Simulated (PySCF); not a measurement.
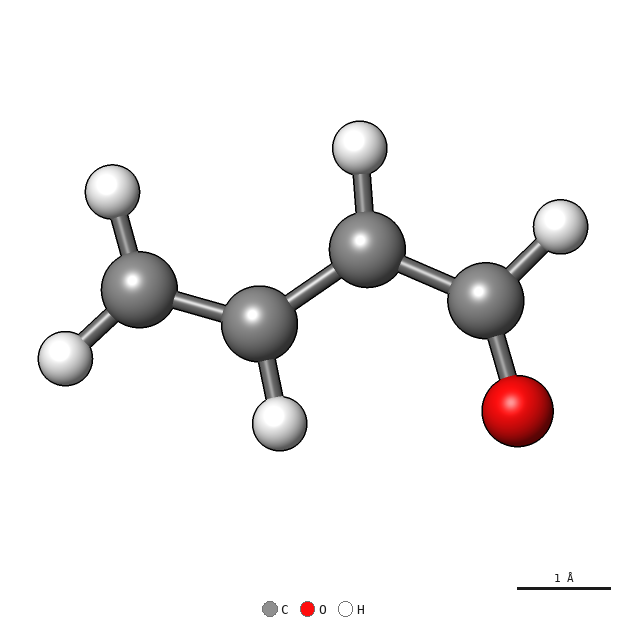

Ball-and-stick drawing of a structure.

The species has charge −1 and is a spin singlet.

Description:

The species is C4H5O(-). Its SMILES string is `C=C/C=C\[O-]`. It has no ring. Among its groups: alkene. The point group is Cs. All atoms lie on one plane. Coordination: 4 C trigonal planar.

More results for the same structure follow; atom numbers are the same in all pictures, views and colours differ. The computed structure is the end point of a PBE0-D3(BJ)/def2-SVP optimisation. No frequency run is at hand to confirm it as a minimum.

### NMR shielding

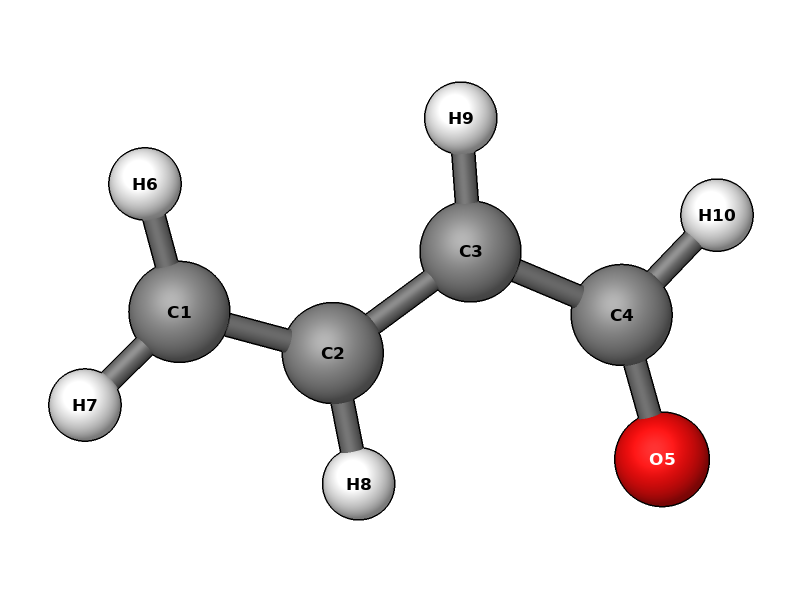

No frequency run is at hand to confirm it as a minimum. Properties computed with GIAO PBE0/pcSseg-1 NMR shielding, non-relativistic, IEF-PCM cyclohexane (PySCF 2.14.0). Principal shieldings σ11 ≤ σ22 ≤ σ33, span Ω = σ33 − σ11, skew κ = 3(σiso − σ22)/Ω.

Give the shielding tensors of the O atoms.

```
atom     σ11     σ22    σ33   σiso      Ω     κ
  O5  −332.4  −140.4  351.4  −40.5  683.8  0.44
```

Shieldings and span in ppm.

### Bond orders

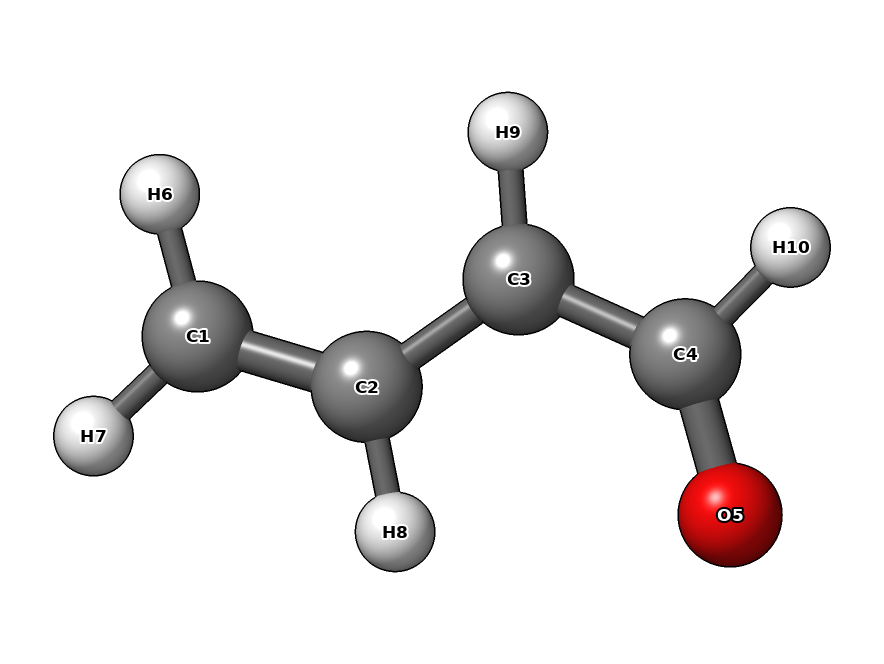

The thickness of each stick grows with its Mayer bond order. No frequency run is at hand to confirm it as a minimum. Method: PBE0/pcSseg-1 in chloroform (IEF-PCM) (PySCF 2.14.0).

List the Mayer bond orders of C1–C2, C1–H6, C1–H7, C2–C3, C2–H8, C3–C4, C3–H9, C4–O5, C4–H10.

```tsv
bond	Mayer order	length (Å)
C1–C2	1.77	1.363
C1–H6	0.96	1.097
C1–H7	0.96	1.095
C2–C3	1.21	1.422
C2–H8	0.95	1.101
C3–C4	1.41	1.408
C3–H9	0.96	1.097
C4–O5	1.72	1.243
C4–H10	0.93	1.138
```

### Levels of theory compared

No frequency run is at hand to confirm it as a minimum. Program: PySCF 2.14.0.

Tabulate HOMO energy (eV) at these levels: B3LYP/def2-SVPD in chloroform (IEF-PCM); B3LYP/def2-SVPD in cyclohexane (IEF-PCM); PBE0/pcSseg-1 in chloroform (IEF-PCM); PBE0/pcSseg-1 in cyclohexane (IEF-PCM).

```
                                   level  HOMO energy (eV)
 B3LYP/def2-SVPD in chloroform (IEF-PCM)             −3.50
B3LYP/def2-SVPD in cyclohexane (IEF-PCM)             −2.21
   PBE0/pcSseg-1 in chloroform (IEF-PCM)             −3.52
  PBE0/pcSseg-1 in cyclohexane (IEF-PCM)             −2.19
```

Wall-clock times with 10 atoms in the input: PBE0/pcSseg-1 NMR shielding (2 runs), 18 to 21 s each; TDDFT B3LYP/def2-SVPD (2 runs), 27 to 28 s each; PBE0-D3(BJ)/def2-SVP geometry optimisation, 39 s. They ran on one thread (processor not recorded). Each time covers all that its run computed.
